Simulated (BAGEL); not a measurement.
# C5H9NO (N-methylpyrrolidone (NMP)): RI-MP2/6-31G(d) (density fitting with cc-pvqz-jkfit, spherical functions)

What is the energy change on altering one bond length of C5H9NO (N-methylpyrrolidone (NMP)) at RI-MP2/6-31G* (density fitting with cc-pvqz-jkfit, spherical functions)? 

The results are computed with BAGEL 1.2.2.

3 further runs of the same task are left out: 2 that didn't finish, 1 set aside as unsound or not needed.

## 1. The system as given

C5H9NO: 16 atoms, total charge 0, spin state singlet. As SMILES, `CN1CCCC1=O`. The shape is that of a PBE0-D4/def2-TZVP optimisation. This is one conformer, not always the lowest.

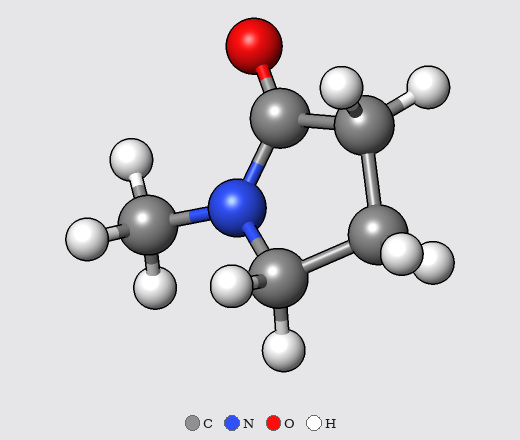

The structure, seen from a chosen angle (carbon grey, nitrogen blue, oxygen red, hydrogen white).

## 2. The energy at RI-MP2/6-31G(d) (density fitting with cc-pvqz-jkfit, spherical functions)

calc.json

```json
{ "bagel" : [

{
  "title" : "molecule",
  "basis" : "6-31gs.json",
  "df_basis" : "cc-pvqz-jkfit",
  "angstrom" : "true",
  "geometry" : [
    { "atom" : "C", "xyz" : [      -0.441180,      -1.714950,      -1.181340 ] },
    { "atom" : "N", "xyz" : [      -0.155430,      -0.517020,      -0.450170 ] },
    { "atom" : "C", "xyz" : [       0.883280,      -0.449300,       0.547320 ] },
    { "atom" : "C", "xyz" : [       0.944530,       1.040880,       0.890770 ] },
    { "atom" : "C", "xyz" : [      -0.456630,       1.545550,       0.568860 ] },
    { "atom" : "C", "xyz" : [      -0.985660,       0.561950,      -0.457270 ] },
    { "atom" : "O", "xyz" : [      -1.975570,       0.686800,      -1.144780 ] },
    { "atom" : "H", "xyz" : [      -1.291970,      -1.514500,      -1.832080 ] },
    { "atom" : "H", "xyz" : [       0.416840,      -2.016470,      -1.789490 ] },
    { "atom" : "H", "xyz" : [      -0.694990,      -2.542020,      -0.508100 ] },
    { "atom" : "H", "xyz" : [       0.625200,      -1.062180,       1.423320 ] },
    { "atom" : "H", "xyz" : [       1.829820,      -0.828310,       0.150620 ] },
    { "atom" : "H", "xyz" : [       1.675140,       1.532150,       0.244480 ] },
    { "atom" : "H", "xyz" : [       1.245770,       1.212450,       1.924020 ] },
    { "atom" : "H", "xyz" : [      -0.495200,       2.561620,       0.178100 ] },
    { "atom" : "H", "xyz" : [      -1.123940,       1.503340,       1.435720 ] }
  ]
},

{ "title" : "hf" },

{ "title" : "mp2", "ncore" : 7 }

]}
```

The basis set 6-31G* is read from a file made from the Basis Set Exchange's data (not shown).

Command:

```
$ BAGEL_NUM_THREADS=1 BAGEL calc.json > calc.out
```

Log:

```text
* using 1 threads per process

  ===============================================================
  ===============================================================

  *** Geometry ***

  { "atom" : "C", "xyz" : [     -0.833709,     -3.240786,     -2.232409 ] },
  { "atom" : "N", "xyz" : [     -0.293720,     -0.977026,     -0.850698 ] },
  { "atom" : "C", "xyz" : [      1.669157,     -0.849054,      1.034285 ] },
  { "atom" : "C", "xyz" : [      1.784903,      1.966978,      1.683311 ] },
  { "atom" : "C", "xyz" : [     -0.862906,      2.920666,      1.074990 ] },
  { "atom" : "C", "xyz" : [     -1.862627,      1.061932,     -0.864115 ] },
  { "atom" : "O", "xyz" : [     -3.733286,      1.297864,     -2.163321 ] },
  { "atom" : "H", "xyz" : [     -2.441469,     -2.861990,     -3.462129 ] },
  { "atom" : "H", "xyz" : [      0.787713,     -3.810576,     -3.381646 ] },
  { "atom" : "H", "xyz" : [     -1.313341,     -4.803722,     -0.960170 ] },
  { "atom" : "H", "xyz" : [      1.181457,     -2.007229,      2.689685 ] },
  { "atom" : "H", "xyz" : [      3.457859,     -1.565279,      0.284631 ] },
  { "atom" : "H", "xyz" : [      3.165556,      2.895344,      0.462000 ] },
  { "atom" : "H", "xyz" : [      2.354164,      2.291198,      3.635871 ] },
  { "atom" : "H", "xyz" : [     -0.935792,      4.840760,      0.336560 ] },
  { "atom" : "H", "xyz" : [     -2.123939,      2.840901,      2.713118 ] },

  Number of auxiliary basis functions:     1201

  Since a DF basis is specified, we compute 2- and 3-index integrals:
    o Being stored without compression. Storage requirement is 0.129 GB

  Number of basis functions:      116
  Number of electrons      :       54

    * METHOD: MOLECULE                             3.35

  *** RHF ***

  === Nuclear Repulsion ===
   317.2714618432

      * DIIS with orbital gradients will be used.

  === RHF iteration (6-31gs.json) ===
      0       -323.64491262          0.01532609           0.56
      1       -323.83547782          0.00906713           0.52
      2       -323.90541488          0.00200314           0.54
      3       -323.90958101          0.00082212           0.53
      4       -323.91019425          0.00014432           0.52
      5       -323.91025812          0.00008574           0.51
      6       -323.91027217          0.00003889           0.52
      7       -323.91027813          0.00001054           0.51
      8       -323.91027834          0.00000444           0.51
      9       -323.91027836          0.00000177           0.59
     10       -323.91027837          0.00000064           0.52
     11       -323.91027837          0.00000019           0.56
     12       -323.91027837          0.00000010           0.51
     13       -323.91027837          0.00000004           0.53
     14       -323.91027837          0.00000002           0.51
     15       -323.91027837          0.00000001           0.58
    * SCF iteration converged.

    * Permanent dipole moment:
           (   -1.310111,     0.396617,    -0.878921) a.u.

    * METHOD: HF                                   9.54

  *** RHF ***

  === Nuclear Repulsion ===
   317.2714618432

      * DIIS with orbital gradients will be used.

  === RHF iteration (6-31gs.json) ===
      0       -323.91027837          0.00000001           0.59
    * SCF iteration converged.

    * Permanent dipole moment:
           (   -1.310111,     0.396617,    -0.878921) a.u.

  === DF-MP2 calculation ===

    * freezing 7 orbitals
    * 3-index integral transformation done
    * assembly done

      MP2 correlation energy:   -0.9691246177      0.48

      MP2 total energy:       -324.8794029854

    * METHOD: MP2                                  1.75

  ===============================================================
```

Wall time 15 s (1 thread of Intel Xeon Platinum 8259CL at 2.50GHz (Skylake/Cascade Lake), shared host); peak memory 0.41 GiB.

## 3. The distorted shape at the same level

input.json

```json
{ "bagel" : [

{
  "title" : "molecule",
  "basis" : "6-31gs.json",
  "df_basis" : "cc-pvqz-jkfit",
  "angstrom" : true,
  "geometry" : [
    { "atom" : "C", "xyz" : [   -0.550777,   -1.788644,   -1.084392 ] },
    { "atom" : "N", "xyz" : [   -0.265027,   -0.590714,   -0.353222 ] },
    { "atom" : "C", "xyz" : [    0.773683,   -0.522994,    0.644268 ] },
    { "atom" : "C", "xyz" : [    0.834933,    0.967186,    0.987718 ] },
    { "atom" : "C", "xyz" : [   -0.566227,    1.471856,    0.665808 ] },
    { "atom" : "C", "xyz" : [   -1.095257,    0.488256,   -0.360322 ] },
    { "atom" : "O", "xyz" : [   -2.085167,    0.613106,   -1.047832 ] },
    { "atom" : "H", "xyz" : [   -1.401567,   -1.588194,   -1.735132 ] },
    { "atom" : "H", "xyz" : [    0.307243,   -2.090164,   -1.692542 ] },
    { "atom" : "H", "xyz" : [   -0.804587,   -2.615714,   -0.411152 ] },
    { "atom" : "H", "xyz" : [    0.515603,   -1.135874,    1.520268 ] },
    { "atom" : "H", "xyz" : [    1.720223,   -0.902004,    0.247568 ] },
    { "atom" : "H", "xyz" : [    1.675140,    1.532150,    0.244480 ] },
    { "atom" : "H", "xyz" : [    1.136173,    1.138756,    2.020968 ] },
    { "atom" : "H", "xyz" : [   -0.604797,    2.487926,    0.275048 ] },
    { "atom" : "H", "xyz" : [   -1.233537,    1.429646,    1.532668 ] }
  ]
},
{
  "title" : "hf"
},
{
  "title" : "mp2",
  "ncore" : 7
}

]}
```

The basis set 6-31G* is read from a file made from the Basis Set Exchange's data (not shown).

Command:

```
$ BAGEL_NUM_THREADS=1 BAGEL input.json > input.out
```

Log:

```text
* using 1 threads per process

  ===============================================================
  ===============================================================

  *** Geometry ***

  { "atom" : "C", "xyz" : [     -1.040818,     -3.380047,     -2.049204 ] },
  { "atom" : "N", "xyz" : [     -0.500828,     -1.116288,     -0.667493 ] },
  { "atom" : "C", "xyz" : [      1.462049,     -0.988315,      1.217490 ] },
  { "atom" : "C", "xyz" : [      1.577795,      1.827717,      1.866517 ] },
  { "atom" : "C", "xyz" : [     -1.070014,      2.781405,      1.258195 ] },
  { "atom" : "C", "xyz" : [     -2.069736,      0.922670,     -0.680910 ] },
  { "atom" : "O", "xyz" : [     -3.940395,      1.158602,     -1.980116 ] },
  { "atom" : "H", "xyz" : [     -2.648578,     -3.001252,     -3.278924 ] },
  { "atom" : "H", "xyz" : [      0.580605,     -3.949838,     -3.198441 ] },
  { "atom" : "H", "xyz" : [     -1.520449,     -4.942983,     -0.776965 ] },
  { "atom" : "H", "xyz" : [      0.974348,     -2.146491,      2.872890 ] },
  { "atom" : "H", "xyz" : [      3.250750,     -1.704541,      0.467836 ] },
  { "atom" : "H", "xyz" : [      3.165556,      2.895344,      0.462000 ] },
  { "atom" : "H", "xyz" : [      2.147056,      2.151937,      3.819076 ] },
  { "atom" : "H", "xyz" : [     -1.142901,      4.701499,      0.519765 ] },
  { "atom" : "H", "xyz" : [     -2.331047,      2.701639,      2.896323 ] },

  Number of auxiliary basis functions:     1201

  Since a DF basis is specified, we compute 2- and 3-index integrals:
    o Being stored without compression. Storage requirement is 0.129 GB

  Number of basis functions:      116
  Number of electrons      :       54

    * METHOD: MOLECULE                             3.64

  *** RHF ***

  === Nuclear Repulsion ===
   316.5562346264

      * DIIS with orbital gradients will be used.

  === RHF iteration (6-31gs.json) ===
      0       -323.63014056          0.01529893           0.53
      1       -323.82101600          0.00906424           0.57
      2       -323.89106307          0.00200628           0.61
      3       -323.89527227          0.00082701           0.52
      4       -323.89589424          0.00014435           0.55
      5       -323.89595856          0.00008538           0.56
      6       -323.89597258          0.00003870           0.52
      7       -323.89597847          0.00001057           0.51
      8       -323.89597868          0.00000443           0.56
      9       -323.89597870          0.00000179           0.52
     10       -323.89597870          0.00000066           0.55
     11       -323.89597870          0.00000019           0.52
     12       -323.89597870          0.00000010           0.52
     13       -323.89597870          0.00000004           0.52
     14       -323.89597870          0.00000002           0.53
     15       -323.89597870          0.00000001           0.51
    * SCF iteration converged.

    * Permanent dipole moment:
           (   -1.257352,     0.432925,    -0.905665) a.u.

    * METHOD: HF                                   9.68

  *** RHF ***

  === Nuclear Repulsion ===
   316.5562346264

      * DIIS with orbital gradients will be used.

  === RHF iteration (6-31gs.json) ===
      0       -323.89597870          0.00000001           0.52
    * SCF iteration converged.

    * Permanent dipole moment:
           (   -1.257352,     0.432925,    -0.905665) a.u.

  === DF-MP2 calculation ===

    * freezing 7 orbitals
    * 3-index integral transformation done
    * assembly done

      MP2 correlation energy:   -0.9712374630      0.48

      MP2 total energy:       -324.8672161673

    * METHOD: MP2                                  1.59

  ===============================================================
```

Wall time 15 s (1 thread of Intel Xeon Platinum 8259CL at 2.50GHz (Skylake/Cascade Lake), shared host); peak memory 0.41 GiB.

## 4. Outcome

Level: RI-MP2/6-31G* (density fitting with cc-pvqz-jkfit, spherical functions), 7 core orbitals frozen.

| quantity | value |
| --- | --- |
| first shape: total energy | -324.87940 Eh |
| first shape: correlation energy (7 core orbitals frozen) | -969.1 mEh |
| distorted shape: total energy | -324.86722 Eh |
| distorted shape: correlation energy (7 core orbitals frozen) | -971.2 mEh |
| energy change with the C4–H13 bond stretched from 1.092 to 1.256 Å | 0.332 eV |

With the C4–H13 bond stretched from 1.092 to 1.256 Å the energy rises by 0.33 eV (32.0 kJ/mol). The first shape isn't relaxed at this level, so the change isn't measured from a minimum.
